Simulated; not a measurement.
# The crystal structure of SnO

SnO (space group Cmmm, No. 65), a = 6.247 Å, b = 6.955 Å and c = 2.938 Å. This is the relaxed structure, by PBEsol.

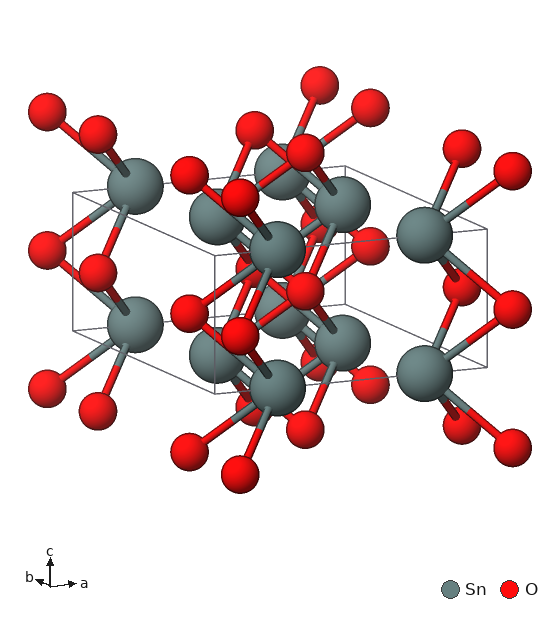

The frame is the conventional cell. Atoms beyond the cell are drawn where they complete the neighbours of those inside.

Each Sn has four O neighbours, 2.40 Å away. Each O is bound to four Sn. The bonds drawn link the atoms into chains.

The conventional cell holds 4 formula units in 127.6 Å³, which makes a density of 7.01 g/cm³. The structure was constructed for the calculation and doesn't come from an experiment.

Cost of the run (cell relaxation, PBEsol, SnO, 4 atoms, k-mesh 8×8×12, cutoff 420 eV): 5.9 s of wall time on 4 threads of Arm Neoverse V2, shared host.
